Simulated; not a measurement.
# Run report: C₂H₆AlCl (charge +1), geometry relaxation (part 1 of 2)

C₂H₆AlCl, charge +1, multiplicity 2, computed with B3LYP/def2-SVP, UKS.

The geometry comes from this level: PBE0-D4/def2-TZVP. Figures and captions count atoms from 1; the log counts them from 0 in places.

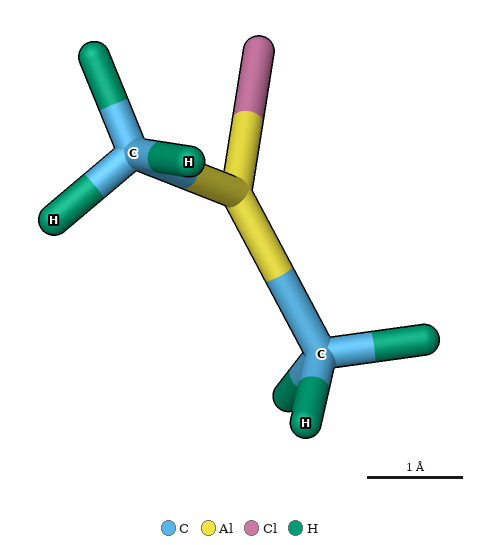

Figure 1. The input geometry (stick view, seen at a tilt). Sticks mark near contacts. Bond lengths as drawn: Al–C 1.94 Å, Al–Cl 2.11 Å and C–H 1.09 to 1.10 Å.

The input
```yaml
crystal:
  periodic: [false, false, false]
  atoms:
    - {symbol: C, position_ang: [-0.517700, 1.358200, -0.989200]}
    - {symbol: Al, position_ang: [-0.252300, -0.446600, -0.322400]}
    - {symbol: C, position_ang: [0.742200, -0.932200, 1.273500]}
    - {symbol: Cl, position_ang: [-1.112300, -2.038200, -1.415400]}
    - {symbol: H, position_ang: [-1.121400, 1.383800, -1.898300]}
    - {symbol: H, position_ang: [-1.010200, 1.981400, -0.235400]}
    - {symbol: H, position_ang: [0.443800, 1.835600, -1.206000]}
    - {symbol: H, position_ang: [0.102400, -1.471200, 1.979300]}
    - {symbol: H, position_ang: [1.158700, -0.063300, 1.788800]}
    - {symbol: H, position_ang: [1.566900, -1.607500, 1.025200]}
basis:
  gaussian: {orbitals: def2-SVP}
total_charge: 1
magnetization: {spin_polarized: true, initial_magnetization: 1}
hamiltonian: {xc: {name: B3LYP}}
relax: {}
```

Command:
```bash
dft run job.yaml --threads 1 --pin off --max-ram 3480MiB --events-out events.jsonl --progress --plain --runs-dir runs
```

The program's output
```
The last accepted step is kept in runs//last_step.txt (removed where the run ends without a failure and the disk answers)
Functional definition: B3LYP
  name "B3LYP"
  parameter a0 = 0.2
  parameter ax = 0.72
  parameter ac = 0.81
  exchange = (1 - a0 - ax)*slater_x + ax*b88_x + a0*exact_x
  correlation = (1 - ac)*vwn_rpa_c + ac*lyp_c
992 factors; integrals over basis functions are off by at most 3.0e-4 eV
mean field evaluation 1: about -21258.5250 eV, gradient 5.9e1 eV
mean field evaluation 2: about -21236.7749 eV, gradient 7.8e1 eV
mean field evaluation 4: about -21275.8304 eV, gradient 1.6e1 eV
mean field evaluation 8: about -21277.6461 eV, gradient 6.0e-1 eV
mean field evaluation 16: about -21277.6600 eV, gradient 2.5e-4 eV
mean field -21277.65999351 eV, -781.9395822454 hartree, gradient 3.8e-5 eV, S^2 0.758138; 2 other end points of the search recorded, 0 dependent functions left out
the calculation of the forces begins
reference -21277.66024828 eV, -781.9395916082 hartree; 24, 23 occupied and 70, 71 virtual orbitals, 992 factors
relax step   1: F+E_penalty+E_count = -21277.65999351 eV  Δ(F+E_penalty+E_count) = +0.000e0 eV  max|allowed force component| = 1.726e0 eV/Å  Δτ_max = 0.0000 Å  (51 SCF iters, accepted)
these checks for a lower state are left out or cut short: starts, cluster_reference, orbital_swaps, neighbouring_geometries, increment
992 factors; integrals over basis functions are off by at most 3.2e-4 eV
mean field evaluation 32: about -21277.9007 eV, gradient 3.7e-5 eV
mean field -21277.90074777 eV, -781.9484298013 hartree, gradient 3.7e-5 eV, S^2 0.759518; 0 other end points of the search recorded, 0 dependent functions left out
the calculation of the forces begins
reference -21277.90100120 eV, -781.9484391146 hartree; 24, 23 occupied and 70, 71 virtual orbitals, 992 factors
relax step   2: F+E_penalty+E_count = -21277.90074777 eV  Δ(F+E_penalty+E_count) = -2.408e-1 eV  max|allowed force component| = 1.226e0 eV/Å  Δτ_max = 0.0925 Å  (35 SCF iters, accepted)
these checks for a lower state are left out or cut short: starts, cluster_reference, orbital_swaps, neighbouring_geometries, increment
992 factors; integrals over basis functions are off by at most 3.7e-4 eV
mean field -21278.02436575 eV, -781.9529726783 hartree, gradient 1.7e-5 eV, S^2 0.761937; 0 other end points of the search recorded, 0 dependent functions left out
the calculation of the forces begins
reference -21278.02461859 eV, -781.9529819700 hartree; 24, 23 occupied and 70, 71 virtual orbitals, 992 factors
relax step   3: F+E_penalty+E_count = -21278.02436575 eV  Δ(F+E_penalty+E_count) = -1.236e-1 eV  max|allowed force component| = 5.019e-1 eV/Å  Δτ_max = 0.2000 Å  (36 SCF iters, accepted)
these checks for a lower state are left out or cut short: starts, cluster_reference, orbital_swaps, neighbouring_geometries, increment
992 factors; integrals over basis functions are off by at most 3.7e-4 eV
mean field -21278.04697882 eV, -781.9538036935 hartree, gradient 8.9e-5 eV, S^2 0.761003; 0 other end points of the search recorded, 0 dependent functions left out
the calculation of the forces begins
reference -21278.04723128 eV, -781.9538129712 hartree; 24, 23 occupied and 70, 71 virtual orbitals, 992 factors
relax step   4: F+E_penalty+E_count = -21278.04697882 eV  Δ(F+E_penalty+E_count) = -2.261e-2 eV  max|allowed force component| = 1.881e-1 eV/Å  Δτ_max = 0.0293 Å  (30 SCF iters, accepted)
these checks for a lower state are left out or cut short: starts, cluster_reference, orbital_swaps, neighbouring_geometries, increment
992 factors; integrals over basis functions are off by at most 3.8e-4 eV
mean field -21278.05268449 eV, -781.9540133728 hartree, gradient 7.0e-5 eV, S^2 0.760772; 0 other end points of the search recorded, 0 dependent functions left out
the calculation of the forces begins
reference -21278.05293608 eV, -781.9540226185 hartree; 24, 23 occupied and 70, 71 virtual orbitals, 992 factors
relax step   5: F+E_penalty+E_count = -21278.05268449 eV  Δ(F+E_penalty+E_count) = -5.706e-3 eV  max|allowed force component| = 6.946e-2 eV/Å  Δτ_max = 0.0303 Å  (30 SCF iters, accepted)
these checks for a lower state are left out or cut short: starts, cluster_reference, orbital_swaps, neighbouring_geometries, increment
992 factors; integrals over basis functions are off by at most 3.8e-4 eV
mean field -21278.05315379 eV, -781.9540306192 hartree, gradient 2.3e-5 eV, S^2 0.760835; 0 other end points of the search recorded, 0 dependent functions left out
the calculation of the forces begins
reference -21278.05340532 eV, -781.9540398627 hartree; 24, 23 occupied and 70, 71 virtual orbitals, 992 factors
relax step   6: F+E_penalty+E_count = -21278.05315379 eV  Δ(F+E_penalty+E_count) = -4.693e-4 eV  max|allowed force component| = 2.791e-2 eV/Å  Δτ_max = 0.0094 Å  (28 SCF iters, accepted)
these checks for a lower state are left out or cut short: starts, cluster_reference, orbital_swaps, neighbouring_geometries, increment
992 factors; integrals over basis functions are off by at most 3.8e-4 eV
mean field -21278.05320791 eV, -781.9540326083 hartree, gradient 1.1e-5 eV, S^2 0.760830; 0 other end points of the search recorded, 0 dependent functions left out
the calculation of the forces begins
reference -21278.05345942 eV, -781.9540418509 hartree; 24, 23 occupied and 70, 71 virtual orbitals, 992 factors
relax step   7: F+E_penalty+E_count = -21278.05320791 eV  Δ(F+E_penalty+E_count) = -5.413e-5 eV  max|allowed force component| = 1.707e-2 eV/Å  Δτ_max = 0.0038 Å  (28 SCF iters, accepted)
these checks for a lower state are left out or cut short: starts, cluster_reference, orbital_swaps, neighbouring_geometries, increment
992 factors; integrals over basis functions are off by at most 3.8e-4 eV
mean field evaluation 64: about -21278.0453 eV, gradient 2.9e-1 eV
mean field -21278.05330203 eV, -781.9540360669 hartree, gradient 2.0e-5 eV, S^2 0.760816; 0 other end points of the search recorded, 0 dependent functions left out
the calculation of the forces begins
reference -21278.05355356 eV, -781.9540453107 hartree; 24, 23 occupied and 70, 71 virtual orbitals, 992 factors
relax step   8: F+E_penalty+E_count = -21278.05330203 eV  Δ(F+E_penalty+E_count) = -9.412e-5 eV  max|allowed force component| = 2.465e-2 eV/Å  Δτ_max = 0.0106 Å  (28 SCF iters, accepted)
these checks for a lower state are left out or cut short: starts, cluster_reference, orbital_swaps, neighbouring_geometries, increment
992 factors; integrals over basis functions are off by at most 3.8e-4 eV
mean field -21278.05341949 eV, -781.9540403835 hartree, gradient 2.7e-5 eV, S^2 0.760764; 0 other end points of the search recorded, 0 dependent functions left out
the calculation of the forces begins
reference -21278.05367110 eV, -781.9540496300 hartree; 24, 23 occupied and 70, 71 virtual orbitals, 992 factors
relax step   9: F+E_penalty+E_count = -21278.05341949 eV  Δ(F+E_penalty+E_count) = -1.175e-4 eV  max|allowed force component| = 2.321e-2 eV/Å  Δτ_max = 0.0158 Å  (29 SCF iters, accepted)
these checks for a lower state are left out or cut short: starts, cluster_reference, orbital_swaps, neighbouring_geometries, increment
992 factors; integrals over basis functions are off by at most 3.8e-4 eV
mean field -21278.05347152 eV, -781.9540422956 hartree, gradient 1.2e-5 eV, S^2 0.760721; 0 other end points of the search recorded, 0 dependent functions left out
the calculation of the forces begins
reference -21278.05372322 eV, -781.9540515455 hartree; 24, 23 occupied and 70, 71 virtual orbitals, 992 factors
relax step  10: F+E_penalty+E_count = -21278.05347152 eV  Δ(F+E_penalty+E_count) = -5.203e-5 eV  max|allowed force component| = 1.393e-2 eV/Å  Δτ_max = 0.0128 Å  (29 SCF iters, accepted)
these checks for a lower state are left out or cut short: starts, cluster_reference, orbital_swaps, neighbouring_geometries, increment
992 factors; integrals over basis functions are off by at most 3.8e-4 eV
mean field -21278.05348952 eV, -781.9540429571 hartree, gradient 7.0e-5 eV, S^2 0.760709; 0 other end points of the search recorded, 0 dependent functions left out
the calculation of the forces begins
reference -21278.05374124 eV, -781.9540522077 hartree; 24, 23 occupied and 70, 71 virtual orbitals, 992 factors
relax step  11: F+E_penalty+E_count = -21278.05348952 eV  Δ(F+E_penalty+E_count) = -1.800e-5 eV  max|allowed force component| = 2.814e-3 eV/Å  Δτ_max = 0.0018 Å  (24 SCF iters, accepted)
992 factors; integrals over basis functions are off by at most 3.8e-4 eV
mean field evaluation 96: about -21278.0529 eV, gradient 3.0e-1 eV
```

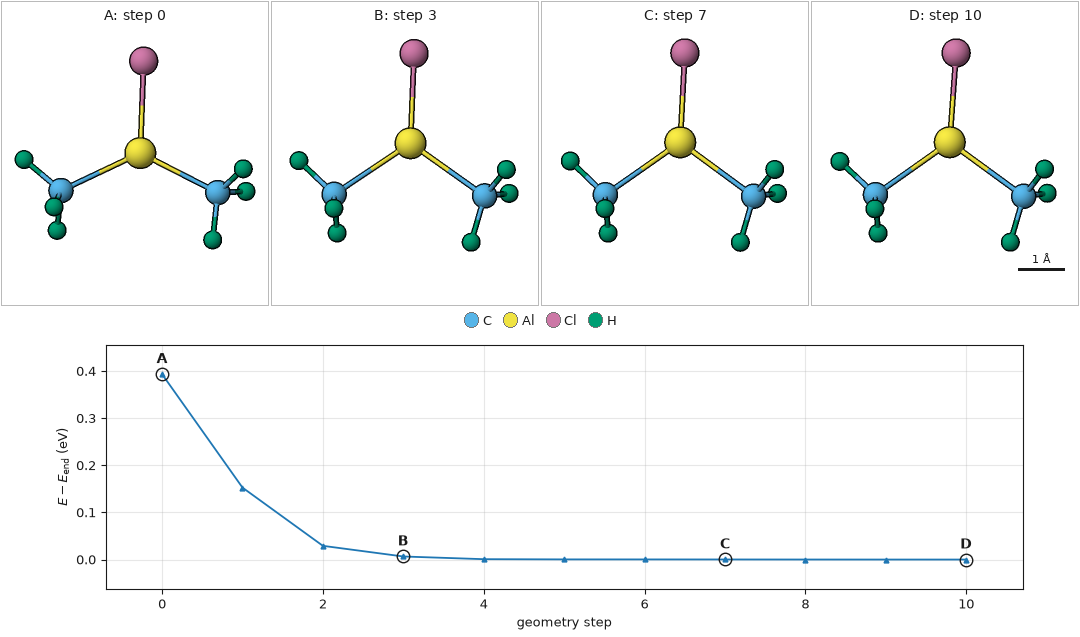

Figure 2. Frames of the relaxation (ball-and-stick view, seen at a tilt) above the curves, on which the letters mark them (the first geometry is step 0 here and step 1 in the log).

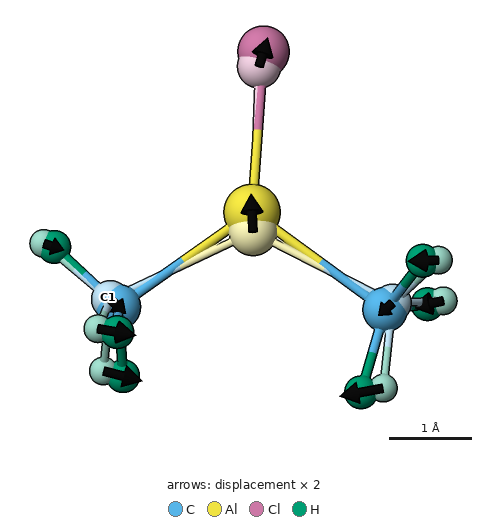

Figure 3. Start (faint) and end (solid) with the displacements as black arrows, magnified 2 times (ball-and-stick view, seen at a tilt). The two geometries are laid on each other by the best rigid fit. After 10 geometry steps the energy has fallen by 0.393 eV. Largest force component: 1.7 eV/Å at the start, 0.0028 eV/Å at the end. H9 moves most after the best rigid fit: 0.28 Å. Largest moves by element: H 0.28 Å, Al 0.25 Å, Cl 0.19 Å, C 0.14 Å. Distances before and after: Al2–C3 1.942 → 2.058 Å, C1–Al2 1.942 → 2.024 Å, Al2–Cl4 2.114 → 2.055 Å, C1–H5 1.092 → 1.104 Å. Among the angles that change: C1–Al2–C3 125.8° → 106.4°, Al2–C1–H5 112.5° → 99.4°, C1–Al2–Cl4 117.8° → 129.9°. (Atoms are counted from 1 in the order of the input.)

Cost: the run behind this (10 atoms in its input) took 74 s (wall time) on one thread of Arm Neoverse V2. The host was shared, and the program was a development build.
